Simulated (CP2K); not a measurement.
# CH4AlO2 (SMILES C[O][Al][OH]): UPBE/DZVP-MOLOPT-SR-GTH (core potential)

What is the vertical doublet–quartet gap of CH4AlO2 at UPBE/DZVP-MOLOPT-SR-GTH (core potential)? 

Program for the calculation: CP2K 2026.2.

1 further run of the same task is left out (set aside as unsound or not needed).

## (1) Starting point

CH4AlO2: 8 atoms, total charge 0, spin state doublet. As SMILES, `C[O][Al][OH]`. Geometry: relaxed at PBE0-D4/def2-TZVP. This is one conformer, not always the lowest.

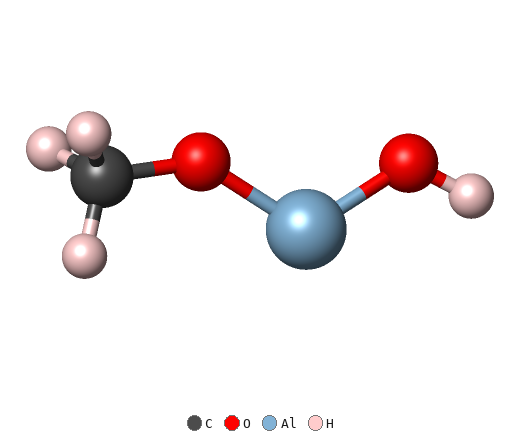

Viewed from a chosen angle; carbon dark grey, oxygen red, aluminium light blue, hydrogen pink.

## (2) The energy at UPBE/DZVP-MOLOPT-SR-GTH (core potential)

The input, mol.inp:

```
&global
   project_name mol
   run_type ENERGY
   print_level MEDIUM
&end
&force_eval
   method QUICKSTEP
   &dft
      basis_set_file_name BASIS_MOLOPT
      potential_file_name GTH_POTENTIALS
      charge 0
      multiplicity 2
      lsd T
      # Quickstep
      &qs
         method GPW
         eps_default 1.0E-10
      &end
      # real-space grids
      &mgrid
         cutoff 400
         rel_cutoff 50
         ngrids 4
      &end
      # isolated system
      &poisson
         periodic NONE
         poisson_solver MULTIPOLE
      &end
      # self-consistent field
      &scf
         scf_guess ATOMIC
         eps_scf 1.0E-05
         max_scf 40
         &ot ON
            minimizer DIIS
            preconditioner FULL_ALL
         &end
         &outer_scf
            eps_scf 1.0E-05
            max_scf 2
         &end
      &end
      &xc
         &xc_functional PBE
         &end
      &end
      # extra output
      &print
         &moments
            periodic F
            reference COM
            max_moment 1
         &end
         &mo_cubes
            nlumo 2
            nhomo -1
            write_cube F
         &end
         &hirshfeld OFF
         &end
      &end
   &end
   # structure
   &subsys
      &cell
         abc [angstrom] 8.7 12.1 10.2
         periodic NONE
      &end
      &coord
         C      0.292700     1.365900    -0.669900
         O     -0.035800     0.282500     0.144300
         Al    -0.062600    -1.399600     0.093000
         O     -0.601900    -2.191900     1.497900
         H      0.661200     1.058300    -1.655900
         H     -0.585400     2.002400    -0.820800
         H      1.070000     1.971500    -0.192500
         H     -0.646300    -3.146000     1.548200
      &end
      &topology
         &center_coordinates
         &end
      &end
      &kind C
         basis_set DZVP-MOLOPT-SR-GTH-q4
         potential GTH-PBE-q4
      &end
      &kind O
         basis_set DZVP-MOLOPT-SR-GTH-q6
         potential GTH-PBE-q6
      &end
      &kind Al
         basis_set DZVP-MOLOPT-SR-GTH-q3
         potential GTH-PBE-q3
      &end
      &kind H
         basis_set DZVP-MOLOPT-SR-GTH-q1
         potential GTH-PBE-q1
      &end
   &end
&end
```

Launch:

```
$ OMP_NUM_THREADS=1 cp2k.psmp -i mol.inp -o mol.out
```

The program printed:

```text
CP2K| version string:                                       CP2K version 2026.2
[...]
 GLOBAL| Method name                                                        CP2K
[...]
 GLOBAL| Run type                                                         ENERGY
[...]
 DFT| Spin unrestricted (spin-polarized) Kohn-Sham calculation               UKS
 DFT| Multiplicity                                                             2
[...]
 DFT| Charge                                                                   0
[...]
 FUNCTIONAL| PBE:
 QS| Method:                                                                 GPW
[...]
 QS| Density cutoff [a.u.]:                                                200.0
[...]
 QS| Relative density cutoff [a.u.]:                                        25.0
[...]
                             - Atoms:                                          8
[...]
                             - Spherical basis functions:                     72
[...]
 Number of electrons:                                                         12
[...]
     1 OT DIIS     0.15E+00    4.4     0.09533218       -39.9812885375 -4.00E+01
[...]
    29 OT DIIS     0.15E+00    4.4     0.00000927       -42.1912516982 -7.64E-08
  *** SCF run converged in    29 steps ***
[...]
  Overlap energy of the core charge distribution:               0.00000085195629
  Self energy of the core charge distribution:               -107.67121375571807
  Core Hamiltonian energy:                                     31.34229910130440
  Hartree energy:                                              45.16618205666672
  Exchange-correlation energy:                                -11.02851995241156
  Total energy:                                               -42.19125169820222
[...]
                     Mulliken Population Analysis
 #  Atom  Element  Kind  Atomic population (alpha,beta) Net charge  Spin moment
       1     C        1         2.087094     2.085660    -0.172754     0.001434
       2     O        2         3.176721     3.142050    -0.318771     0.034671
       3     Al       3         1.682783     0.767873     0.549344     0.914910
       4     O        2         3.234692     3.183813    -0.418506     0.050879
       5     H        4         0.463858     0.459720     0.076422     0.004138
       6     H        4         0.459159     0.458636     0.082205     0.000523
       7     H        4         0.459181     0.458578     0.082241     0.000603
       8     H        4         0.436512     0.443670     0.119819    -0.007158
 # Total charge and spin       12.000000    11.000000     0.000000     1.000000
[...]
  Dipole moment [Debye]
    X=  0.5983823E+00 Y= -0.8656529E+00 Z= -0.1681210E+01  Total=      1.9834019
[...]
 HOMO - LUMO gap [eV] :    3.692012
 ENERGY| Total FORCE_EVAL ( QS ) energy [hartree]            -42.191251698202223
[...]
```

It took 2.1 min on 1 thread of Intel Xeon at 2.70GHz, shared host; peak memory 1.1 GiB.

## (3) The quartet at the same level

The input, calc.inp:

```
&FORCE_EVAL
   METHOD Quickstep
   &DFT
      BASIS_SET_FILE_NAME BASIS_MOLOPT
      POTENTIAL_FILE_NAME GTH_POTENTIALS
      MULTIPLICITY 4
      LSD T
      &QS
         METHOD GPW
         EPS_DEFAULT 1.0E-10
      &END
      &MGRID
         CUTOFF 400
         REL_CUTOFF 50
         NGRIDS 4
      &END
      &POISSON
         PERIODIC NONE
         POISSON_SOLVER MULTIPOLE
      &END
      &SCF
         SCF_GUESS ATOMIC
         EPS_SCF 1.0E-05
         MAX_SCF 40
         &OT
            MINIMIZER DIIS
            PRECONDITIONER FULL_ALL
         &END
         &OUTER_SCF
            EPS_SCF 1.0E-05
            MAX_SCF 2
         &END
      &END
      &XC
         &XC_FUNCTIONAL PBE
         &END
      &END
      &PRINT
         &MOMENTS
            PERIODIC F
            REFERENCE COM
            MAX_MOMENT 1
         &END
         &MO_CUBES
            NLUMO 2
            NHOMO -1
            WRITE_CUBE F
         &END
         &HIRSHFELD OFF
         &END
      &END
   &END
   &SUBSYS
      &CELL
         ABC 8.7 12.1 10.2
         PERIODIC NONE
      &END
      &COORD
         UNIT bohr
         C      0.5531228     2.5811769    -1.2659275
         O     -0.0676522     0.5338476     0.2726875
         Al    -0.1182969    -2.6448607     0.1757445
         O     -1.1374262    -4.1420907     2.8306208
         H      1.2494869     1.9998972    -3.1291975
         H     -1.1062457     3.7839876    -1.5510872
         H      2.0220070     3.7255951    -0.3637723
         H     -1.2213300    -5.9450784     2.9256740
      &END
      &TOPOLOGY
         &CENTER_COORDINATES
         &END
      &END
      &KIND C
         BASIS_SET DZVP-MOLOPT-SR-GTH-q4
         POTENTIAL GTH-PBE-q4
      &END
      &KIND O
         BASIS_SET DZVP-MOLOPT-SR-GTH-q6
         POTENTIAL GTH-PBE-q6
      &END
      &KIND Al
         BASIS_SET DZVP-MOLOPT-SR-GTH-q3
         POTENTIAL GTH-PBE-q3
      &END
      &KIND H
         BASIS_SET DZVP-MOLOPT-SR-GTH-q1
         POTENTIAL GTH-PBE-q1
      &END
   &END
&END

&GLOBAL
   PROJECT calc
   RUN_TYPE ENERGY
   PRINT_LEVEL MEDIUM
&END
```

Launch:

```
$ OMP_NUM_THREADS=1 cp2k.psmp calc.inp > calc.out
```

The program printed, cut to the lines that bear on the results:

```text
CP2K| version string:                                       CP2K version 2026.2
[...]
 GLOBAL| Method name                                                        CP2K
[...]
 GLOBAL| Run type                                                         ENERGY
[...]
 DFT| Spin unrestricted (spin-polarized) Kohn-Sham calculation               UKS
 DFT| Multiplicity                                                             4
[...]
 DFT| Charge                                                                   0
[...]
 FUNCTIONAL| PBE:
 QS| Method:                                                                 GPW
[...]
 QS| Density cutoff [a.u.]:                                                200.0
[...]
 QS| Relative density cutoff [a.u.]:                                        25.0
[...]
                             - Atoms:                                          8
[...]
                             - Spherical basis functions:                     72
[...]
 Number of electrons:                                                         13
[...]
     1 OT DIIS     0.15E+00    3.7     0.09842299       -39.6524169327 -3.97E+01
[...]
    38 OT DIIS     0.15E+00    4.1     0.00000934       -41.9819668354 -5.19E-08
  *** SCF run converged in    38 steps ***
[...]
  Overlap energy of the core charge distribution:               0.00000085195599
  Self energy of the core charge distribution:               -107.67121375571807
  Core Hamiltonian energy:                                     31.37868525515658
  Hartree energy:                                              45.25813831562635
  Exchange-correlation energy:                                -10.94757750244546
  Total energy:                                               -41.98196683542461
[...]
                     Mulliken Population Analysis
 #  Atom  Element  Kind  Atomic population (alpha,beta) Net charge  Spin moment
       1     C        1         2.058173     2.030586    -0.088759     0.027587
       2     O        2         3.290753     2.787926    -0.078679     0.502827
       3     Al       3         2.503868     0.536699    -0.040567     1.967169
       4     O        2         3.325338     2.918210    -0.243547     0.407128
[...]
  Dipole moment [Debye]
    X=  0.2557855E+00 Y=  0.2435741E+01 Z= -0.5355950E+00  Total=      2.5070149
[...]
 HOMO - LUMO gap [eV] :    0.377614
 ENERGY| Total FORCE_EVAL ( QS ) energy [hartree]            -41.981966835424608
[...]
```

Wall time 3 min (1 thread of Intel Xeon at 2.70GHz, shared host); peak memory 1.1 GiB.

## (4) Summary of results

At UPBE/DZVP-MOLOPT-SR-GTH (core potential):

| quantity | value |
| --- | --- |
| doublet: total energy | -42.19125 Eh |
| doublet: dipole moment | 1.98 D |
| doublet: HOMO energy (highest over α and β) | -4.74 eV |
| doublet: LUMO energy (lowest over α and β) | -2.79 eV |
| doublet: ⟨S²⟩ | 0.753 |
| quartet: total energy | -41.98197 Eh |
| quartet: dipole moment | 2.51 D |
| quartet: HOMO energy (highest over α and β) | -1.26 eV |
| quartet: ⟨S²⟩ | 3.754 |
| vertical energy of the quartet above the doublet | 5.695 eV |

In words: At this shape the quartet lies 5.69 eV (549 kJ/mol) above the doublet.
